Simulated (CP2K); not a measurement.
## Near-edge X-ray absorption of dimethyl sulfide by TDDFT

Where do the core excitations of dimethyl sulfide lie (S L₂,₃ and C K edges), and which settings decide that?

Method: linear-response TDDFT with core-valence separation, all-electron GAPW, in CP2K 2026.2.

## 1. The starting structure

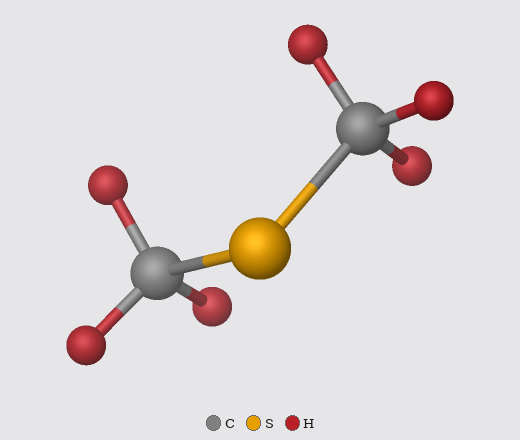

The cell as given, from a free direction (carbon grey, sulfur orange, hydrogen red).

Bond lengths: C1–S2 1.808 Å, S2–C3 1.808 Å, C1–H4 1.093 Å, C1–H5 1.093 Å, C1–H6 1.093 Å, C3–H7 1.093 Å, C3–H8 1.093 Å, C3–H9 1.093 Å. Angles: C1–S2–C3 98.6°, S2–C1–H4 110.4°, S2–C1–H5 109.2°, S2–C1–H6 110.4°, H4–C1–H5 108.5°, H4–C1–H6 109.7°, H5–C1–H6 108.5°, S2–C3–H7 110.4°, S2–C3–H8 109.2°, S2–C3–H9 110.4°, H7–C3–H8 108.5°, H7–C3–H9 109.7°, H8–C3–H9 108.5°.

## 2. Relaxing the start structure

The start structure is a rough guess, built from the bonding pattern.

Input file run.inp:

```
&GLOBAL
  PROJECT mol
  RUN_TYPE GEO_OPT
  PRINT_LEVEL LOW
  PREFERRED_DIAG_LIBRARY SCALAPACK
&END GLOBAL
&MOTION
  &GEO_OPT
    OPTIMIZER BFGS
    MAX_ITER 60
    MAX_FORCE 6.0E-4
    MAX_DR 6.0E-3
    RMS_DR 3.0E-3
  &END GEO_OPT
&END MOTION
&FORCE_EVAL
  &DFT
    BASIS_SET_FILE_NAME BASIS_MOLOPT_UZH
    POTENTIAL_FILE_NAME POTENTIAL_UZH
    CHARGE 0
    &MGRID
      CUTOFF 320
      REL_CUTOFF 40
    &END MGRID
    &SCF
      EPS_SCF 1.0E-6
      MAX_SCF 60
    &END SCF
    &XC
      &XC_FUNCTIONAL PBE
      &END XC_FUNCTIONAL
    &END XC
  &END DFT
  &SUBSYS
    &CELL
      ABC 12 12 12
      PERIODIC XYZ
    &END CELL
    &TOPOLOGY
      &CENTER_COORDINATES
      &END CENTER_COORDINATES
    &END TOPOLOGY
    &COORD
      C     1.285900    0.424100    0.214300
      S     0.029000    0.533700   -1.081300
      C    -1.284700   -0.400700   -0.261800
      H     1.544800   -0.620400    0.406400
      H     2.186600    0.951000   -0.111900
      H     0.925300    0.889800    1.135100
      H    -0.954300   -1.422200   -0.056500
      H    -2.158900   -0.443300   -0.916800
      H    -1.573800    0.088000    0.672300
    &END COORD
    &KIND C
      BASIS_SET TZV2P-MOLOPT-PBE-GTH-q4
      POTENTIAL GTH-PBE-q4
    &END KIND
    &KIND S
      BASIS_SET TZV2P-MOLOPT-PBE-GTH-q6
      POTENTIAL GTH-PBE-q6
    &END KIND
    &KIND H
      BASIS_SET TZV2P-MOLOPT-PBE-GTH-q1
      POTENTIAL GTH-PBE-q1
    &END KIND
  &END SUBSYS
&END FORCE_EVAL
```

On the command line:

```
$ OMP_NUM_THREADS=2 cp2k.psmp -i run.inp -o run.out
```

Numbers of over 12 decimals in the logs are rounded to 6 here.

What it wrote:

```text
 [... set-up and first SCF ...]
    13 DIIS/Diag.  0.52E-06    0.9     0.00000059       -25.1518399545 -6.68E-13
  *** SCF run converged in    13 steps ***
  Electronic density on regular grids:        -20.0000000001       -0.0000000001
  Core density on regular grids:               19.9999999983       -0.0000000017
  Total charge density on r-space grids:       -0.0000000018
  Total charge density g-space grids:          -0.0000000018
  Overlap energy of the core charge distribution:               1.77613e-06
[...]
Total charge density on r-space grids:       -0.0000000018
  Total charge density g-space grids:          -0.0000000018
  Overlap energy of the core charge distribution:               1.53938e-06
  Self energy of the core charge distribution:                -59.274187
  Core Hamiltonian energy:                                     16.710610
  Hartree energy:                                              25.288756
  Exchange-correlation energy:                                 -7.877307
  Total energy:                                               -25.152127
 ENERGY| Total FORCE_EVAL ( QS ) energy [hartree]            -25.152127
```

Elapsed: 49 s, on 2 threads of Arm Neoverse V2, shared host; peak memory 0.97 GiB; 80 s of CPU time.

The optimisation converged. Bond lengths (Å): C1–S2 1.812, S2–C3 1.811, C–H 1.097 to 1.099.

## 3. S L₂,₃ edge, PBEh(45%), aug-cc-pVDZ

One atom of each bonding pattern is excited: S2 (bonded to 2 C).

Input file run.inp:

```
&GLOBAL
  PROJECT mol
  RUN_TYPE ENERGY
  PRINT_LEVEL LOW
  PREFERRED_DIAG_LIBRARY SCALAPACK
&END GLOBAL
&FORCE_EVAL
  &DFT
    BASIS_SET_FILE_NAME EMSL_BASIS_SETS
    POTENTIAL_FILE_NAME POTENTIAL
    AUTO_BASIS RI_XAS MEDIUM
    CHARGE 0
    &MGRID
      CUTOFF 300
      REL_CUTOFF 50
      NGRIDS 5
    &END MGRID
    &QS
      METHOD GAPW
    &END QS
    &POISSON
      PERIODIC NONE
      PSOLVER WAVELET
    &END POISSON
    &SCF
      SCF_GUESS ATOMIC
      EPS_SCF 1.0E-07
      MAX_SCF 60
    &END SCF
    &RELATIVISTIC
      METHOD ZORA
      ZORA_TYPE MP
      TRANSFORMATION ATOM
    &END RELATIVISTIC
    &XC
      &XC_FUNCTIONAL
        &HYB_GGA_XC_PBEH
          _BETA 0.45
        &END HYB_GGA_XC_PBEH
      &END XC_FUNCTIONAL
      &HF
        FRACTION 0.45
        &MEMORY
          MAX_MEMORY 3000
        &END MEMORY
      &END HF
    &END XC
    &XAS_TDP
      &DONOR_STATES
        DEFINE_EXCITED BY_INDEX
        ATOM_LIST 2
        STATE_TYPES 2p
        N_SEARCH 7
        LOCALIZE
      &END DONOR_STATES
      TAMM_DANCOFF T
      N_EXCITED 16
      EXCITATIONS RCS_SINGLET
      EXCITATIONS RCS_TRIPLET
      SOC
      GRID S 150 200
      &KERNEL
        RI_REGION 3
        &XC_FUNCTIONAL
          &HYB_GGA_XC_PBEH
            _BETA 0.45
          &END HYB_GGA_XC_PBEH
        &END XC_FUNCTIONAL
        &EXACT_EXCHANGE
          FRACTION 0.45
        &END EXACT_EXCHANGE
      &END KERNEL
    &END XAS_TDP
    &LOCALIZE
    &END LOCALIZE
  &END DFT
  &SUBSYS
    &CELL
      ABC 13 13 13
      PERIODIC NONE
    &END CELL
    &TOPOLOGY
      &CENTER_COORDINATES
      &END CENTER_COORDINATES
    &END TOPOLOGY
    &COORD
      C     1.283982    0.421747    0.218293
      S     0.029577    0.535183   -1.083746
      C    -1.282612   -0.401516   -0.258561
      H     1.550273   -0.626507    0.414095
      H     2.175593    0.956282   -0.132145
      H     0.928106    0.890510    1.146472
      H    -0.957939   -1.431027   -0.051343
      H    -2.146850   -0.430448   -0.933773
      H    -1.580129    0.085776    0.680708
    &END COORD
    &KIND C
      BASIS_SET aug-cc-pVDZ
      POTENTIAL ALL
    &END KIND
    &KIND S
      BASIS_SET aug-cc-pVDZ
      POTENTIAL ALL
    &END KIND
    &KIND H
      BASIS_SET aug-cc-pVDZ
      POTENTIAL ALL
    &END KIND
  &END SUBSYS
&END FORCE_EVAL
```

What it wrote:

```text
[banner, memory and clock lines left out]
 [... set-up lines ...]
 [... banner ...]
 TOTAL NUMBERS AND MAXIMUM NUMBERS
  Total number of            - Atomic kinds:                                   3
                             - Atoms:                                          9
                             - Shell sets:                                    54
                             - Shells:                                        59
                             - Primitive Cartesian functions:                100
                             - Cartesian basis functions:                    133
                             - Spherical basis functions:                    127
  Maximum angular momentum of the orbital basis functions:                     2
 SCF PARAMETERS         Density guess:                                    ATOMIC
                        max_scf:                                              60
                        max_scf_history:                                       0
                        max_diis:                                              4
                        eps_scf:                                        1.00E-07
                        eps_scf_history:                                0.00E+00
                        eps_diis:                                       1.00E-01
                        eps_eigval:                                     1.00E-05
                        level_shift [a.u.]:                             0.000000
                        Mixing method:                           DIRECT_P_MIXING
                        No outer SCF
 Extrapolation method: initial_guess
 Number of electrons:                                                         34
 Number of occupied orbitals:                                                 17
 Number of molecular orbitals:                                                17
 Number of orbital functions:                                                127
 Number of independent orbital functions:                                    127
 SCF WAVEFUNCTION OPTIMIZATION
  Step     Update method      Time    Convergence         Total energy    Change
     1 P_Mix/Diag. 0.40E+00    6.3     0.60524312      -479.8922882896 -4.80E+02
     2 P_Mix/Diag. 0.40E+00    2.0     0.36486977      -479.5880113647  3.04E-01
     3 P_Mix/Diag. 0.40E+00    2.0     0.23497887      -479.4717643210  1.16E-01
     4 P_Mix/Diag. 0.40E+00    2.0     0.14957828      -479.4274977642  4.43E-02
     5 P_Mix/Diag. 0.40E+00    2.0     0.09351512      -479.4104047071  1.71E-02
     6 DIIS/Diag.  0.39E-02    2.0     0.05779788      -479.4036585498  6.75E-03
     7 DIIS/Diag.  0.36E-03    2.0     0.00159991      -479.3987562968  4.90E-03
     8 DIIS/Diag.  0.89E-04    2.0     0.00049105      -479.3987569055 -6.09E-07
     9 DIIS/Diag.  0.85E-04    2.0     0.00010874      -479.3987569316 -2.61E-08
    10 DIIS/Diag.  0.19E-04    2.0     0.00002554      -479.3987569414 -9.87E-09
    11 DIIS/Diag.  0.36E-05    1.9     0.00000722      -479.3987569422 -7.85E-10
    12 DIIS/Diag.  0.21E-05    2.0     0.00000110      -479.3987569422 -1.18E-11
    13 DIIS/Diag.  0.19E-06    2.0     0.00000017      -479.3987569423 -8.70E-12
    14 DIIS/Diag.  0.79E-07    2.0     0.00000006      -479.3987569423 -8.53E-13
  *** SCF run converged in    14 steps ***
  Electronic density on regular grids:        -23.2992811162       10.7007188838
  Core density on regular grids:               34.0000000000       -0.0000000000
  Hard and soft densities (Lebedev):         -115.6167875757     -104.9160687503
  Total Rho_soft + Rho1_hard - Rho1_soft      -33.9999999417
  Total charge density (r-space):               0.0000000583
  Total Rho_soft + Rho0_soft (g-space):         0.0000001904
  Overlap energy of the core charge distribution:               4.25082e-06
  Self energy of the core charge distribution:               -238.631829
  Core Hamiltonian energy:                                   -241.642865
  Hartree energy:                                              72.720253
  Exchange-correlation energy:                                 -6.391973
  Hartree-Fock Exchange energy:                               -16.876262
  GAPW| Exc from hard and soft atomic rho1:                   -15.303130
  GAPW| local Eh = 1 center integrals:                        -33.272956
  Total energy:                                              -479.398757
  !===========================================================================!
  !                              XAS TDP                                      !
  !    Starting TDDFPT driven X-rays absorption spectroscopy calculations     !
  !===========================================================================!
  # Create and initialize the XAS_TDP environment
 LOCALIZE| The spread relative to a set of orbitals is computed
 LOCALIZE| Orbitals to be localized: Those with index between          1 and        7
 LOCALIZE| Spread defined by the Berry phase operator
 LOCALIZE| Optimal unitary transformation generated by Jacobi algorithm
  XAS_TDP| Reference calculation: Restricted Closed-Shell Kohn-Sham
  XAS_TDP| Tamm-Dancoff Approximation (TDA): On
  XAS_TDP| Transition Dipole Representation: VELOCITY
  XAS_TDP| EPS_PGF_XAS: 1.0E-05 (= EPS_PGF_ORB)
  XAS_TDP| EPS_FILTER: 1.0E-10
  XAS_TDP| Radial Grid(s) Info: Kind,  na,  nr
                                   S, 150, 200
  XAS_TDP| RI Region's Radius:  3.00 Ang
  XAS_TDP| XC Kernel Functional(s) used for the kernel:
 [... set-up lines ...]
  XAS_TDP| Exact Exchange Kernel: Yes
  EXACT_EXCHANGE| Scale: 0.450
  EXACT_EXCHANGE| Potential : Coulomb
  EXACT_EXCHANGE| EPS_SCREENING: 1.0E-08
  XAS_TDP| Overlap matrix occupation:  1.00
  # Localizing core orbitals for better identification
    Spread Functional     sum_in -w_i ln(|z_in|^2)    sum_in w_i(1-|z_in|^2)
                          sum_in w_i(1-|z_in|^2)/n
    Initial Spread (Berry) :                 6.1514830858        5.8438993574
                                             0.8348427653
    Localization by iterative Jacobi rotation
    Localization  for spin   1 converged in   1907 iterations
    Spread Functional     sum_in -w_i ln(|z_in|^2)    sum_in w_i(1-|z_in|^2)
                          sum_in w_i(1-|z_in|^2)/n
    Total Spread (Berry) :                   1.0038516677        1.0019094781
                                             0.1431299254
  # Diagonalize localized MOs wrt the KS matrix in the subspace of each excited
    atom for better donor state identification.
  # Assign the relevant subset of the    7  lowest energy MOs to excited atoms
                    Associated    Associated        Distance to   MO spread (Ang^2)
  Spin  MO index    atom index     atom kind    MO center (Ang)   -w_i ln(|z_ij|^2)
     1         1             2             S          2.910E-06           3.553E-03
     1         4             2             S          2.465E-03           7.628E-02
     1         5             2             S          8.105E-05           6.825E-02
     1         6             2             S          2.249E-03           6.817E-02
     1         7             2             S          5.004E-05           6.803E-02
  # Integrating the xc kernel on the atomic grids ...
      Excited atom, natoms in RI_REGION:
                 2                    9
  # Computing the RI 3-center Coulomb integrals ...
  # Computing the RI 3-center Exchange integrals for batch    1(/   1) of 1 atoms of kind: S
  # Start of calculations for donor state of type 2p for atom   2 of kind S
    The following localized MO(s) have been associated with the donor state(s)
    based on the overlap with the components of a minimal STO basis:
                                             Spin   MO index     overlap(sum)
                                                1          5          1.59521
                                                1          6          1.40615
                                                1          7          1.35564
    The next best overlap for spin 1 is 0.00298 for MO with index    4
    Mulliken population analysis retricted to the associated MO(s) yields:
                                                  Spin  MO index     charge
                                                     1         5      1.000
                                                     1         6      1.000
                                                     1         7      1.000
    Calculations done:
    First singlet XAS excitation energy (eV):                163.974527
    First triplet XAS excitation energy (eV):                163.820314
    First SOC XAS excitation energy (eV):                    163.448040
  !===========================================================================!
  !     End of TDDFPT driven X-rays absorption spectroscopy calculations      !
  !===========================================================================!
 ENERGY| Total FORCE_EVAL ( QS ) energy [hartree]           -479.398757
```

It took 39 s on 2 threads; peak memory 1.4 GiB.

127 basis functions. The leading line of an atom is its first one with 35 % of the strongest within 2.5 eV of its lowest line over the strength cut. The first lines with a strength over 0.0003, states within 0.01 eV together:

```tsv
atom	energy (eV)	states	strength, one atom
S2 (bonded to 2 C)	163.62	1	0.0015
	163.88	1	0.0016
	164.62	1	0.0004
	164.70	2	0.0034
	164.82	1	0.0052
	164.85	1	0.0014
	164.88	1	0.0032
```

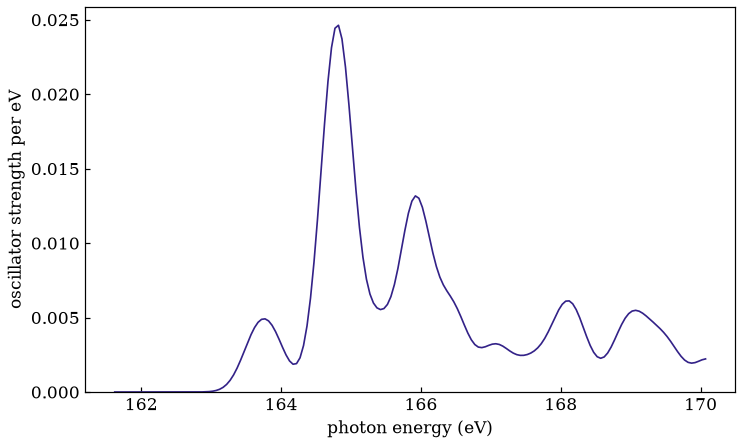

The S L₂,₃ spectrum of all atoms, Gaussian full width 0.5 eV.

## 4. GW2X correction, S L₂,₃ edge

Changed: GW2X switched on. The orbitals of the earlier run with this functional and basis are copied in, so most of the SCF is skipped.

run.inp: that of step 3 with these lines changed.

```diff
@@ -25,3 +25,3 @@
     &SCF
-      SCF_GUESS ATOMIC
+      SCF_GUESS RESTART
       EPS_SCF 1.0E-07
@@ -72,2 +72,4 @@
       &END KERNEL
+      &GW2X
+      &END GW2X
     &END XAS_TDP
```

What it wrote:

```text
 [... SCF ...]
 Total energy:                                              -479.398757
 [...]
  # Start of calculations for donor state of type 2p for atom   2 of kind S
    The following localized MO(s) have been associated with the donor state(s)
    based on the overlap with the components of a minimal STO basis:
                                             Spin   MO index     overlap(sum)
                                                1          5          1.59521
                                                1          6          1.40615
                                                1          7          1.35564
    The next best overlap for spin 1 is 0.00298 for MO with index    4
    Mulliken population analysis retricted to the associated MO(s) yields:
                                                  Spin  MO index     charge
                                                     1         5      1.000
                                                     1         6      1.000
                                                     1         7      1.000
    - GW2X correction for donor MO with spin  1 and MO index    5:
                             iteration                convergence (eV)
                                     1                        8.964612
                                     2                        0.844276
                                     3                        0.003707
      Final GW2X shift for this donor MO (eV):   3.392052
    - GW2X correction for donor MO with spin  1 and MO index    6:
                             iteration                convergence (eV)
                                     1                        8.983570
[...]
Final GW2X shift for this donor MO (eV):   3.425765
    - GW2X correction for donor MO with spin  1 and MO index    7:
                             iteration                convergence (eV)
[...]
2                        0.865084
                                     3                        0.003906
      Final GW2X shift for this donor MO (eV):   3.471734
    Calculations done:
    First singlet XAS excitation energy (eV):                167.446258
    First triplet XAS excitation energy (eV):                167.212550
    First SOC XAS excitation energy (eV):                    166.869176
    Ionization potentials for XPS (GW2X + SOC):              171.548013
                                                             170.490094
                                                             170.390776
  !===========================================================================!
  !     End of TDDFPT driven X-rays absorption spectroscopy calculations      !
  !===========================================================================!
 ENERGY| Total FORCE_EVAL ( QS ) energy [hartree]           -478.330197
```

Wall time 14 s (2 threads); peak memory 1.4 GiB.

The closing ENERGY line (-478.330 Ha) differs from the SCF total energy (-479.399 Ha); it is printed after the GW2X step and isn't used here.

The lowest line over the strength cut lies at 167.06 eV, against 163.62 eV (PBEh(45%), aug-cc-pVDZ).

Core ionisation energies at this level: S2 170.39/170.49/171.55 eV; the 2p½ level lies 1.11 eV above the 2p3/2 pair.

(Continued in part 2 of 2.)

[Banner, clock and machine lines of the logs are left out without a mark of their own.]

[Logs are printed without paths, hosts, clocks, repeated set-up lines and the standing remarks that a program may print on its own settings, such as how far it seeks lower states.]

[Hosts, paths, dates, database ids (printed as entryN), source tags and the programs' standing remarks are cut or masked in the printed files.]
